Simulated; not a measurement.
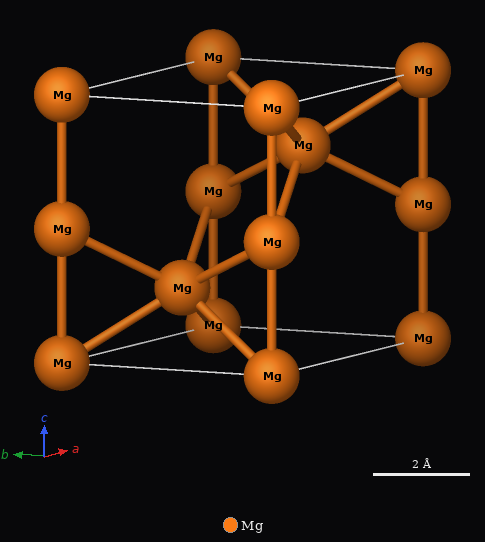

Fig. 1: The structure (ball-and-stick view of the cell of the calculation, seen at an oblique angle). Near neighbours in the crystal (not all of them lie inside the picture): Mg has 8 Mg at 2.90 to 3.00 Å; Mg has 6 Mg at 3.00 Å.

**Mg: single-point calculation**

- system: Mg (P6₃/mmc, 4 atoms in the cell)
- method: DFT, PBE, plane waves, PAW, no spin polarisation

Input file
```yaml
crystal:
  lattice:
    - [4.5405517165, 0.0, 0.0]
    - [-2.2702758583, 3.9322331337, 0.0]
    - [0.0, 0.0, 5.7968061987]
  atoms:
    - { symbol: Mg, position: [0.0, 0.0, 0.0] }
    - { symbol: Mg, position: [0.0, 0.0, 0.5] }
    - { symbol: Mg, position: [0.3333333333, 0.6666666667, 0.25] }
    - { symbol: Mg, position: [0.6666666667, 0.3333333333, 0.75] }
kpoints:
  mp_grid: { grid: [8, 8, 5] }
scf:
  occupations: { method: fermi_dirac, width: 0.05 }
  convergence: { dr2_threshold: 1.0e-11 }
  lower_state_search: standard
hamiltonian:
  xc: pbe
  pseudopotentials: { kind: paw, partial_waves: polarizable }
output:
  forces: true
  stress: true
  eigenvalues: true
  write_density: true
  write_potential: true
  elf: true
  volumetric_format: npy
basis:
  ecutwfc: "18.4 Ry"
```

Run on 1 thread of Arm Neoverse V1, 24 GiB of memory available, shared host.

Run as:
```bash
dft run input.yaml --threads 1 --pin off --max-ram 3072MiB --backend cpu --events-out ev --progress --plain --runs-dir out
```

What the program printed
```
Warning: basis.ecutwfc = 250.34475346308957 eV is below the records' recommended 420 eV, and the density's cutoff is lower with it unless basis.ecutrho_ratio is high enough to keep the records' density cutoff: compare with a run at a higher cutoff
Engine: dft, aarch64-unknown-linux-gnu
Pseudopotentials: kind: paw
Pseudopotential: Mg, paw, valence charge 10, recommended cutoff 420 eV (normal), Mg.paw
Functional definition: PBE
  parameter kappa = 0.804
  parameter beta = 0.06672455060314922
  exchange = pbe_x(kappa = kappa, mu = beta*pi^2/3)
  correlation = pbe_c(beta = beta)
Crystal: 4 atoms, lattice volume = 103.499 Å³
Basis set: ecut = 250.34475346308957 eV, 945 PW (Γ), exchange–correlation on 48×48×60 points (8 copies of the dense FFT grid, shifted against one another)
Bands: 24, of which v1, the nominal top of the filled ones, is band 20 counted from 1 (19 counted from 0)
Symmetry: 24 space group operations
Space group: P63/mmc (ITA 194), of the structure as read, at distance tolerance 4.7e-5 Å
k-points: 30 of 320
Non-local potential: Mg, projectors of the file, l = 0: 3, l = 1: 2, l = 2: 1
PAW form: soft (Blöchl's): semilocal exchange-correlation on the pseudo side does not see the compensation charge
PAW one-centre angular grid: Mg, 110 points (default); XC on 64 Gauss nodes
Initial density: superposition of atomic densities (neutral atoms: chi_scale 0, normalization atom), corrected by the library's trained network
Initial wavefunctions: pseudopotential atomic-orbital guess
Functional: x = pbe(κ = 0.804, μ = 0.2195149727645171), c = pbe(β = 0.06672455060314922)
Partial waves of Mg: polarizable
SCF iter   1: F=—  HF=-7693.085391 eV  |F-HF|=—  |Δ(HF+E_count)|=         —  Δρ=5.49e-3  dr2=6.20e-3  ethr=1.77e-3  ⟨swp⟩=5.8  Hψ=3271  notcnv=0
preconditioner: auto → Kerker (q_TF=auto, 2.329 Å⁻¹)  [metal: Δε(μ)=0.039 eV  Ē_g=4.520 eV  σ=0.050 eV  W_gap=0.19  n_scr=22 (ndim 8)  ℏωp=10.3 eV  f_vac=0.000  D(μ)=1.78/eV (n_scr^D=8)]
SCF iter   2: F=—  HF=-7693.078347 eV  |F-HF|=—  |Δ(HF+E_count)|=   7.04e-3  Δρ=2.12e-3  dr2=9.31e-4  ethr=1.55e-5  ⟨swp⟩=2.0  Hψ=1472  notcnv=0  defer=1
SCF iter   3: F=—  HF=-7693.078887 eV  |F-HF|=—  |Δ(HF+E_count)|=   5.39e-4  Δρ=4.53e-4  dr2=1.13e-4  ethr=2.33e-6  ⟨swp⟩=2.0  Hψ=1278  notcnv=0  defer=1
SCF iter   4: F=—  HF=-7693.078998 eV  |F-HF|=—  |Δ(HF+E_count)|=   1.11e-4  Δρ=5.06e-5  dr2=3.88e-6  ethr=2.82e-7  ⟨swp⟩=2.0  Hψ=832  notcnv=0  defer=1
SCF iter   5: F=—  HF=-7693.078652 eV  |F-HF|=—  |Δ(HF+E_count)|=   3.46e-4  Δρ=1.42e-5  dr2=2.70e-7  ethr=9.71e-9  ⟨swp⟩=2.1  Hψ=1323  notcnv=0  defer=1
SCF iter   6: F=—  HF=-7693.078652 eV  |F-HF|=—  |Δ(HF+E_count)|=   4.94e-8  Δρ=4.24e-6  dr2=2.46e-8  ethr=6.74e-10  ⟨swp⟩=2.0  Hψ=832  notcnv=0  defer=1
SCF iter   7: F=—  HF=-7693.078652 eV  |F-HF|=—  |Δ(HF+E_count)|=   4.51e-9  Δρ=1.60e-6  dr2=3.54e-9  ethr=6.15e-11  ⟨swp⟩=3.0  Hψ=1550  notcnv=0  defer=1
SCF iter   8: F=—  HF=-7693.078652 eV  |F-HF|=—  |Δ(HF+E_count)|=  2.00e-11  Δρ=5.12e-7  dr2=5.76e-10  ethr=8.86e-12  ⟨swp⟩=2.1  Hψ=1218  notcnv=0  defer=1
SCF iter   9: F=—  HF=-7693.078652 eV  |F-HF|=—  |Δ(HF+E_count)|=  6.91e-11  Δρ=1.42e-7  dr2=3.88e-11  ethr=1.44e-12  ⟨swp⟩=2.0  Hψ=832  notcnv=0  defer=1
SCF iter  10: F=-7693.078652 eV  HF=-7693.078652 eV  |F-HF|=9.09e-13  |Δ(HF+E_count)|=  3.64e-12  Δρ=3.28e-8  dr2=1.49e-12  ethr=1.00e-12  ⟨swp⟩=5.5  Hψ=2756  notcnv=0
SCF 1 converged in 10 iterations: F = -7693.078652 eV  dr2 = 1.49e-12
  greatest PAW one-centre occupation: 1.003 electrons in one spin orbital (limit 2), on the Mg atom at site 1 (counted from 0), in its partial waves of l = 1
```

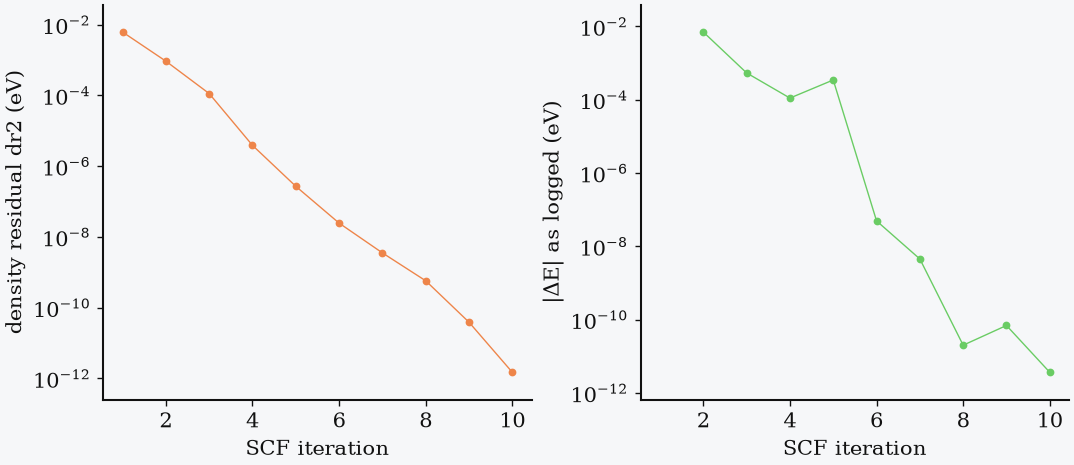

Fig. 2: Convergence of the self-consistent field: density residual dr2 and size of the energy change against the SCF iteration. The residual falls at every step.

```
SCF converged after 10 iterations
Free energy (F): -7693.078652 eV
Harris-Foulkes:  -7693.078652 eV  (|F-HF|=9.09e-13)
Internal energy: -7693.064082 eV  (E = F + TS)
E sigma→0 (E₀):  -7693.071367 eV
Entropy (-TS):   -0.014570 eV (-3.642 meV/atom)
Fermi energy:    4.494211 eV
--- Per-component energies (eV) ---
  E_band       = -1477.954438
  E_kinetic    = 304.943711
  E_local      = -6830.906083  (includes V_loc(G=0)·N_el)
  E_nonlocal   = 381.427981
  E_hartree    = 2466.697034
  E_xc         = -113.625112
  E_vxc        = -146.551366  (∫ρ·V_xc dr)
  E_paw        = -1172.827784  (= ΣΔE_a)
  E_vpaw       = -120.262393  (= ΣTr[D̂ρ^β])
  E_aug_tail   = -0.000331  (compensation charges beyond the density's cutoff)
  E_ewald      = -2728.773499
  E_smearing   = -0.014570  (= −TS)
  E_closure    = -0.000000  (closes the sum)
  Σ components = -7693.078652   (vs F -7693.078652, Δ=0.00e0)
--- Forces (eV/Å), atoms counted from 1 ---
  atom   1  Mg     0.00000000     0.00000000     0.00000000
  atom   2  Mg    -0.00000000    -0.00000000     0.00000000
  atom   3  Mg    -0.00000000     0.00000000    -0.00000000
  atom   4  Mg     0.00000000    -0.00000000     0.00000000
  max |Σ_I F_I| component: 3.70e-17 eV/Å
--- Stress (GPa, compression-positive) ---
        2.367083       0.000000      -0.000000
        0.000000       2.367083       0.000000
       -0.000000       0.000000       2.433485
  P = ⅓ Tr σ = 2.3892 GPa (23.892 kbar)
--- Band table (eV; the first three rows and the last of 30) ---
  k-point 0: bands = ["-71.7751", "-71.7751", "-71.4983", "-71.4955", "-38.5377", "-38.5258", "-38.5213", "-38.5213", "-38.5212", "-38.5212", "-38.2568", "-38.2560", "-38.2560", "-38.2434", "-38.2434", "-38.2093", "-1.8235", "2.4094", "2.6575", "6.5654", "6.5654", "7.4088", "7.4088", "8.2533"]
  k-point 1: bands = ["-71.7755", "-71.7752", "-71.4982", "-71.4959", "-38.5364", "-38.5271", "-38.5256", "-38.5256", "-38.5217", "-38.5217", "-38.2562", "-38.2562", "-38.2532", "-38.2478", "-38.2478", "-38.2126", "-1.6446", "0.9904", "4.3598", "6.7158", "6.7158", "7.5357", "7.5357", "8.3064"]
  k-point 2: bands = ["-71.7741", "-71.7738", "-71.4965", "-71.4951", "-38.5186", "-38.5160", "-38.5160", "-38.5135", "-38.5135", "-38.5100", "-38.2433", "-38.2433", "-38.2402", "-38.2402", "-38.2220", "-38.2072", "-1.1099", "-0.2272", "6.3604", "7.1503", "7.1503", "7.6612", "7.6612", "8.0080"]
  k-point 29: bands = ["-71.7744", "-71.7743", "-71.4968", "-71.4955", "-38.5278", "-38.5276", "-38.5180", "-38.5156", "-38.5153", "-38.5128", "-38.2481", "-38.2462", "-38.2446", "-38.2445", "-38.2302", "-38.2209", "1.3222", "1.9364", "2.2423", "2.6501", "3.2672", "3.9018", "8.8282", "9.2051"]
```

File v_z.tsv
```
# z_ang	v_es[eV]	v_tot[eV]
# format = dft-planar-average/11
# xc	pbe
# density_cutoff_ev	1001.3790138523583
# datasets	Mg=:simpson_from_first_knot:soft
# lattice	4.540551717	0.000000000	0.000000000
# lattice	-2.270275858	3.932233134	0.000000000
# lattice	0.000000000	0.000000000	5.796806199
# sites	4
# site	12	0.000000000	0.000000000	0.000000000
# site	12	0.000000000	0.000000000	2.898403099
# site	12	-0.000000000	2.621488756	1.449201550
# site	12	2.270275858	1.310744378	4.347604649
0.000000	-4.453901e-1	-8.519035e0
0.193227	1.121565e-1	-7.905739e0
0.386454	1.412545e0	-6.401675e0
0.579681	2.615199e0	-4.908426e0
0.772907	2.947746e0	-4.513994e0
0.966134	2.211037e0	-5.536182e0
1.159361	9.235729e-1	-7.085005e0
1.352588	-5.194343e-2	-8.184119e0
1.545815	-5.194343e-2	-8.184119e0
1.739042	9.235729e-1	-7.085005e0
1.932269	2.211037e0	-5.536182e0
2.125496	2.947746e0	-4.513994e0
2.318722	2.615199e0	-4.908426e0
2.511949	1.412545e0	-6.401675e0
2.705176	1.121565e-1	-7.905739e0
2.898403	-4.453901e-1	-8.519035e0
3.091630	1.121565e-1	-7.905739e0
3.284857	1.412545e0	-6.401675e0
3.478084	2.615199e0	-4.908426e0
3.671311	2.947746e0	-4.513994e0
3.864537	2.211037e0	-5.536182e0
4.057764	9.235729e-1	-7.085005e0
4.250991	-5.194343e-2	-8.184119e0
4.444218	-5.194343e-2	-8.184119e0
4.637445	9.235729e-1	-7.085005e0
4.830672	2.211037e0	-5.536182e0
5.023899	2.947746e0	-4.513994e0
5.217126	2.615199e0	-4.908426e0
5.410352	1.412545e0	-6.401675e0
5.603579	1.121565e-1	-7.905739e0
```

Key numbers

| quantity | value |
| --- | --- |
| outcome | converged |
| space group (tolerance 0.01 Å) | P6₃/mmc (194) |
| electrons treated | 40 |
| free energy | −7693.0787 eV |
| Fermi energy | 4.494 eV |
| pressure | 2.39 GPa |
| largest force (length of the vector) | under 0.001 eV/Å |
| wall time | 2.5 s |
| peak memory | 0.3 GiB |

Remarks

Settings chosen away from the usual ones: scf.convergence.dr2_threshold = 1e-11, scf.lower_state_search = "standard", basis.ecutwfc = "18.4 Ry". These settings are looser than, or depart from, a standard set-up, so the numbers are not reference values for this system. The program warns: the cutoff is below the recommended one.
